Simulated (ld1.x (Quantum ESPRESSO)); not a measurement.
# Pseudopotential generation, with input and output: Bi

System: bismuth (Bi, Z = 83), core [Xe] 4f14, reference valence 5d10 6s2 6p3, valence charge 15.
Method: PAW potential, PBE, scalar-relativistic, made with ld1.x (Quantum ESPRESSO) 7.5.

## Input file
```
 &input
   title='Bi', zed=83., rel=1, dft='PBE', iswitch=3,
   config='[Xe] 4f14 5d10 6s2 6p3',
   nld=3, rlderiv=3.00, eminld=-4.0, emaxld=5.0, deld=0.02
 /
 &inputp
   pseudotype=3, lpaw=.true., tm=.true., lloc=-1, rcloc=1.20,
   nlcc=.true., new_core_ps=.true.,
   which_augfun='BESSEL', rmatch_augfun=1.35,
   file_pseudopw='Bi.UPF', file_wfcaegen='ae.wfc', file_wfcncgen='nc.wfc', file_beta='beta', file_chi='chi', file_wfcusgen='us.wfc'
 /
6
6S  1  0   2.00   0.00  1.30  1.60  0.0
6S  1  0   0.00   3.20  1.30  1.60  0.0
6P  2  1   3.00   0.00  2.10  2.75  0.0
6P  2  1   0.00   1.05  2.10  2.75  0.0
5D  3  2  10.00   0.00  1.85  2.00  0.0
5D  3  2   0.00   1.55  1.85  2.00  0.0
 &test
   configts(1)='5d10 6s2 6p3'
 /
```

Hardware: 1 CPU thread, shared host.

Launched with:
```bash
ld1.x < Bi.in > Bi.out
```

## The program's output
```
     Program LD1 v.7.5
     --------------------------- All-electron run ----------------------------

     Bi
     scalar relativistic calculation

     atomic number is 83.00
     dft =PBE   lsd =0 sic =0 latt =0  beta=0.20 tr2=1.0E-14
     Exchange-correlation= PBE
                           (   1   4   3   4   0   0   0)
     mesh =1283 r(mesh) = 100.09897 a.u. xmin = -7.00 dx = 0.01250
     1 Ry =  13.60569312 eV, c = 137.03599908

     n l     nl                  e(Ry)          e(Ha)          e(eV)
     1 0     1S 1( 2.00)     -6665.5073     -3332.7537    -90688.8472
     2 0     2S 1( 2.00)     -1197.5885      -598.7943    -16294.0217
     2 1     2P 1( 6.00)     -1024.1629      -512.0815    -13934.4465
     3 0     3S 1( 2.00)      -289.0843      -144.5421     -3933.1922
     3 1     3P 1( 6.00)      -239.5522      -119.7761     -3259.2741
     4 0     4S 1( 2.00)       -66.3549       -33.1775      -902.8047
     4 1     4P 1( 6.00)       -50.1307       -25.0653      -682.0624
     3 2     3D 1(10.00)      -189.8837       -94.9419     -2583.5000
     5 0     5S 1( 2.00)       -11.5973        -5.7987      -157.7897
     5 1     5P 1( 6.00)        -7.0454        -3.5227       -95.8579
     4 2     4D 1(10.00)       -31.6089       -15.8044      -430.0605
     4 3     4F 1(14.00)       -11.2154        -5.6077      -152.5933
     5 2     5D 1(10.00)        -1.9905        -0.9953       -27.0822
     6 0     6S 1( 2.00)        -1.0640        -0.5320       -14.4766
     6 1     6P 1( 3.00)        -0.3359        -0.1680        -4.5707

     final scf error:  3.7E-15 reached in  29 iterations

     Etot =  -43061.551493 Ry,  -21530.775746 Ha, -585882.255012 eV

     Ekin =   48864.622193 Ry,   24432.311096 Ha,  664837.054127 eV
     Encl = -107661.855134 Ry,  -53830.927567 Ha,-1464814.162009 eV
     Eh   =   16524.784288 Ry,    8262.392144 Ha,  224831.143949 eV
     Exc  =    -789.102840 Ry,    -394.551420 Ha,  -10736.291080 eV

     normalization and overlap integrals

     s(1S/1S) =  1.000000  <r> =   0.0158  <r2> =    0.0003  r(max) =   0.0096
     s(2S/2S) =  1.000000  <r> =   0.0665  <r2> =    0.0052  r(max) =   0.0561
     s(2P/2P) =  1.000000  <r> =   0.0605  <r2> =    0.0045  r(max) =   0.0471
     s(3S/3S) =  1.000000  <r> =   0.1716  <r2> =    0.0337  r(max) =   0.1582
     s(3P/3P) =  1.000000  <r> =   0.1737  <r2> =    0.0350  r(max) =   0.1582
     s(4S/4S) =  1.000000  <r> =   0.3770  <r2> =    0.1603  r(max) =   0.3565
     s(4P/4P) =  1.000000  <r> =   0.4026  <r2> =    0.1841  r(max) =   0.3748
     s(3D/3D) =  1.000000  <r> =   0.1575  <r2> =    0.0290  r(max) =   0.1295
     s(5S/5S) =  1.000000  <r> =   0.8309  <r2> =    0.7730  r(max) =   0.7739
     s(5P/5P) =  1.000000  <r> =   0.9481  <r2> =    1.0130  r(max) =   0.8553
     s(4D/4D) =  1.000000  <r> =   0.4225  <r2> =    0.2059  r(max) =   0.3795
     s(4F/4F) =  1.000000  <r> =   0.4410  <r2> =    0.2322  r(max) =   0.3434
     s(5D/5D) =  1.000000  <r> =   1.2346  <r2> =    1.7660  r(max) =   1.0316
     s(6S/6S) =  1.000000  <r> =   2.1725  <r2> =    5.3476  r(max) =   1.8798
     s(6P/6P) =  1.000000  <r> =   3.0603  <r2> =   10.8777  r(max) =   2.4441

     ------------------------ End of All-electron run ------------------------

     --------------------- Generating PAW atomic setup --------------------

      Generating local potential from pseudized AE potential:
      Matching radius rcloc =   1.2000

      Local pseudo, rcloc= 1.199 Estimated cut-off energy=    17.51 Ry

      Computing core charge for nlcc:

       r > 0.86 : true rho core
      Core charge pseudized with two Bessel functions
      Integrated core pseudo-charge :  21.17
      Wfc-us  6S rcutus= 1.618  Estimated cut-off energy=    45.79 Ry
      Wfc-us  6S rcutus= 1.618  Estimated cut-off energy=    20.97 Ry
      Wfc-us  6P rcutus= 2.735  Estimated cut-off energy=    10.22 Ry
      Wfc-us  6P rcutus= 2.735  Estimated cut-off energy=    14.37 Ry
      Wfc-us  5D rcutus= 1.976  Estimated cut-off energy=    31.04 Ry
      Wfc-us  5D rcutus= 1.976  Estimated cut-off energy=    25.23 Ry

     Required augmentation: BESSEL   radius:    1.350000
     Suggested rho cutoff for augmentation:  53.82 Ry

     Estimated PAW energy = -906.093470 Ryd

     The PAW screened D coefficients
    17.40973     0.51752     0.00000     0.00000     0.00000     0.00000
     0.51752     1.31687     0.00000     0.00000     0.00000     0.00000
     0.00000     0.00000     1.12069     1.20611     0.00000     0.00000
     0.00000     0.00000     1.20611     1.32359     0.00000     0.00000
     0.00000     0.00000     0.00000     0.00000    -0.75158    -0.29161
     0.00000     0.00000     0.00000     0.00000    -0.29161     0.36244

     The PAW descreened D coefficients (US)
     2.01209     1.54951     0.00000     0.00000     0.00000     0.00000
     1.54951     1.63926     0.00000     0.00000     0.00000     0.00000
     0.00000     0.00000    -2.13286    -2.12237     0.00000     0.00000
     0.00000     0.00000    -2.12237    -2.14756     0.00000     0.00000
     0.00000     0.00000     0.00000     0.00000    10.35242     7.66674
     0.00000     0.00000     0.00000     0.00000     7.66674     4.54733

     ------------------- End of pseudopotential generation -------------------

     --------------------------- All-electron run ----------------------------

     Bi
     scalar relativistic calculation

     atomic number is 83.00
     dft = SLA  PW   PBX  PBC   lsd =0 sic =0 latt =0  beta=0.20 tr2=1.0E-14
     Exchange-correlation=  SLA  PW   PBX  PBC
                           (   1   4   3   4   0   0   0)
     mesh =1283 r(mesh) = 100.09897 a.u. xmin = -7.00 dx = 0.01250
     1 Ry =  13.60569312 eV, c = 137.03599908

     n l     nl                  e(Ry)          e(Ha)          e(eV)
     1 0     1S 1( 2.00)     -6665.5073     -3332.7537    -90688.8472
     2 0     2S 1( 2.00)     -1197.5885      -598.7943    -16294.0217
     2 1     2P 1( 6.00)     -1024.1629      -512.0815    -13934.4465
     3 0     3S 1( 2.00)      -289.0843      -144.5421     -3933.1922
     3 1     3P 1( 6.00)      -239.5522      -119.7761     -3259.2741
     4 0     4S 1( 2.00)       -66.3549       -33.1775      -902.8047
     4 1     4P 1( 6.00)       -50.1307       -25.0653      -682.0624
     3 2     3D 1(10.00)      -189.8837       -94.9419     -2583.5000
     5 0     5S 1( 2.00)       -11.5973        -5.7987      -157.7897
     5 1     5P 1( 6.00)        -7.0454        -3.5227       -95.8579
     4 2     4D 1(10.00)       -31.6089       -15.8044      -430.0605
     4 3     4F 1(14.00)       -11.2154        -5.6077      -152.5933
     5 2     5D 1(10.00)        -1.9905        -0.9953       -27.0822
     6 0     6S 1( 2.00)        -1.0640        -0.5320       -14.4766
     6 1     6P 1( 3.00)        -0.3359        -0.1680        -4.5707

     final scf error:  3.7E-15 reached in  29 iterations

     Etot =  -43061.551493 Ry,  -21530.775746 Ha, -585882.255012 eV

     Ekin =   48864.622193 Ry,   24432.311096 Ha,  664837.054127 eV
     Encl = -107661.855134 Ry,  -53830.927567 Ha,-1464814.162009 eV
     Eh   =   16524.784288 Ry,    8262.392144 Ha,  224831.143949 eV
     Exc  =    -789.102840 Ry,    -394.551420 Ha,  -10736.291080 eV

     normalization and overlap integrals

     s(1S/1S) =  1.000000  <r> =   0.0158  <r2> =    0.0003  r(max) =   0.0096
     s(2S/2S) =  1.000000  <r> =   0.0665  <r2> =    0.0052  r(max) =   0.0561
     s(2P/2P) =  1.000000  <r> =   0.0605  <r2> =    0.0045  r(max) =   0.0471
     s(3S/3S) =  1.000000  <r> =   0.1716  <r2> =    0.0337  r(max) =   0.1582
     s(3P/3P) =  1.000000  <r> =   0.1737  <r2> =    0.0350  r(max) =   0.1582
     s(4S/4S) =  1.000000  <r> =   0.3770  <r2> =    0.1603  r(max) =   0.3565
     s(4P/4P) =  1.000000  <r> =   0.4026  <r2> =    0.1841  r(max) =   0.3748
     s(3D/3D) =  1.000000  <r> =   0.1575  <r2> =    0.0290  r(max) =   0.1295
     s(5S/5S) =  1.000000  <r> =   0.8309  <r2> =    0.7730  r(max) =   0.7739
     s(5P/5P) =  1.000000  <r> =   0.9481  <r2> =    1.0130  r(max) =   0.8553
     s(4D/4D) =  1.000000  <r> =   0.4225  <r2> =    0.2059  r(max) =   0.3795
     s(4F/4F) =  1.000000  <r> =   0.4410  <r2> =    0.2322  r(max) =   0.3434
     s(5D/5D) =  1.000000  <r> =   1.2346  <r2> =    1.7660  r(max) =   1.0316
     s(6S/6S) =  1.000000  <r> =   2.1725  <r2> =    5.3476  r(max) =   1.8798
     s(6P/6P) =  1.000000  <r> =   3.0603  <r2> =   10.8777  r(max) =   2.4441

     ------------------------ End of All-electron run ------------------------

     Computing logarithmic derivative in   3.00395

       Warning: n=1, l=0 expected 0 nodes, found 1
       Setting wfc to zero for this iteration
       (This warning will only be printed once per wavefunction)

       Zero norm: self consistency problem; state:  2 (l=  0, j=0.0)

       Warning: n=3, l=2 expected 0 nodes, found 1
       Setting wfc to zero for this iteration
       (This warning will only be printed once per wavefunction)

       Zero norm: self consistency problem; state:  2 (l=  0, j=0.0)
       Zero norm: self consistency problem; state:  1 (l=  2, j=0.0)
       Zero norm: self consistency problem; state:  2 (l=  0, j=0.0)

       Warning: n=2, l=1 expected 0 nodes, found 1
       Setting wfc to zero for this iteration
       (This warning will only be printed once per wavefunction)

       Zero norm: self consistency problem; state:  3 (l=  1, j=0.0)
       Zero norm: self consistency problem; state:  1 (l=  2, j=0.0)
       Zero norm: self consistency problem; state:  2 (l=  0, j=0.0)
       Zero norm: self consistency problem; state:  3 (l=  1, j=0.0)
       Zero norm: self consistency problem; state:  1 (l=  2, j=0.0)
       Zero norm: self consistency problem; state:  2 (l=  0, j=0.0)
       Zero norm: self consistency problem; state:  3 (l=  1, j=0.0)
       Zero norm: self consistency problem; state:  1 (l=  2, j=0.0)
       Zero norm: self consistency problem; state:  2 (l=  0, j=0.0)
       Zero norm: self consistency problem; state:  3 (l=  1, j=0.0)

 %%%%%%%%%%%%%%%%%%%%%%%%%%%%%%%%%%%%%%%%%%%%%%%%%%%%%%%%%%%%%%%%%%%%%%%%%%%%%%
     Error in routine run_pseudo (1):
     Errors in PS-KS equation
 %%%%%%%%%%%%%%%%%%%%%%%%%%%%%%%%%%%%%%%%%%%%%%%%%%%%%%%%%%%%%%%%%%%%%%%%%%%%%%

     stopping ...
```

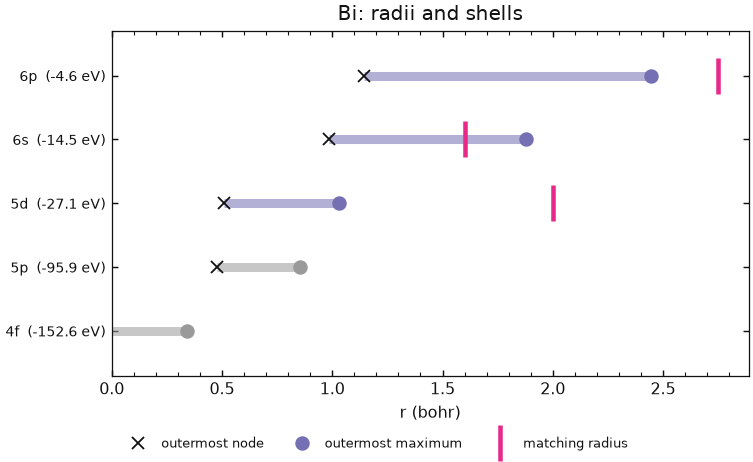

**Figure 1.** Outer shells of the all-electron reference atom: each bar runs from the outermost node (or the nucleus) to the outermost maximum of u(r); the tick is the radius chosen for the pseudo-wave. Shells without a tick have no pseudo-wave of their own. Levels, nodes and maxima are from ld1.x, scalar-relativistic.

- Radii against the shells: 5d: 2.00 bohr, outside the maximum; 6s: 1.60 bohr, between node and maximum; 6p: 2.75 bohr, outside the maximum.

## What the run reported

- outcome: ended with an error
- wall time: 0.55 s

## What went wrong

The generator stopped with the message “run_pseudo: Errors in PS-KS equation”. In words: the pseudo-atom solver did not find the valence states with the expected number of nodes, which is the usual sign of a ghost state.
